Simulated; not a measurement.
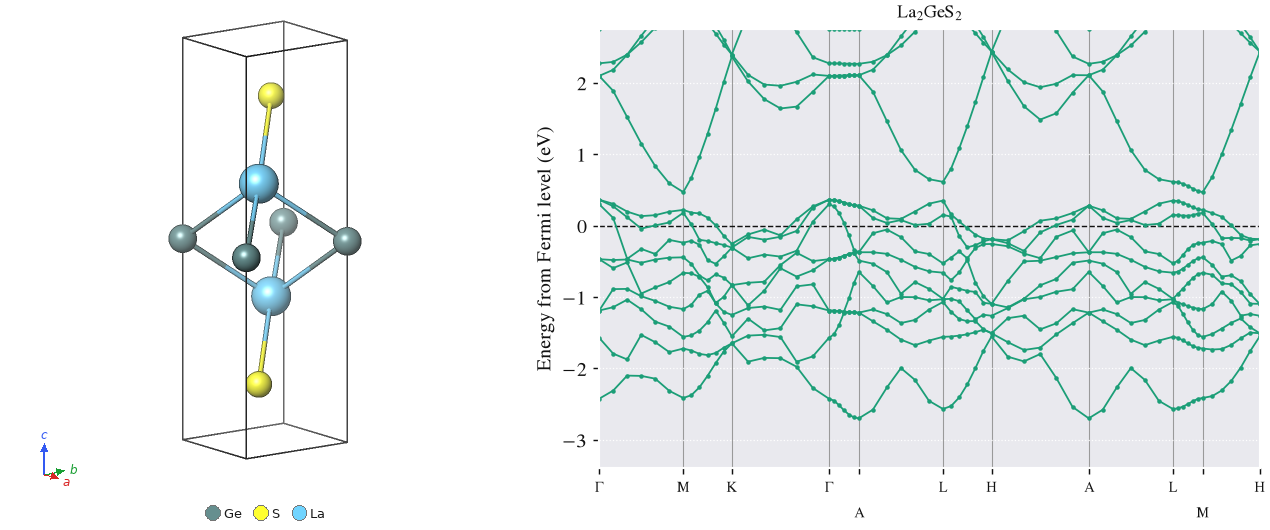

Band structure, beside the structure. Energies are counted from the Fermi level. The path runs straight from each named point to the next. The path has few k points, so lines between them are rough.

Structure: La$_{2}$GeS$_{2}$, space group P-3m1 (No. 164), 5 atoms in the cell.

Computed with an electronic-structure code: DFT with PBE, PAW plane waves, no spin polarisation, 10×10×4 k mesh, 420 eV cutoff.

Question: Does this material conduct, going by its bands?

Answer: A metal: bands cross the Fermi level along this path.

Question: Which levels at H lie nearest to the Fermi level?

Answer: At H the nearest levels lie 0.19 eV below and 2.43 eV above the Fermi level.

Question: By band count a gap could open at this filling. What closes it?

Answer: The last band that the electron count would fill rises to 0.36 eV above the Fermi level at Γ, leaving holes there, and the next band dips to 0.26 eV below it at K, holding electrons: an overlap of 0.62 eV.

The structure was built from a prototype or by substitution, so it need not be a known phase. The atoms aren't at rest in this cell (largest force 5.5 eV/Å), so the relaxed material can differ. The cell is at 8 GPa in this functional.

Cost: the run behind this (5 atoms in its input) needed 35 s of wall time on one thread (processor not recorded). The program was a development build.
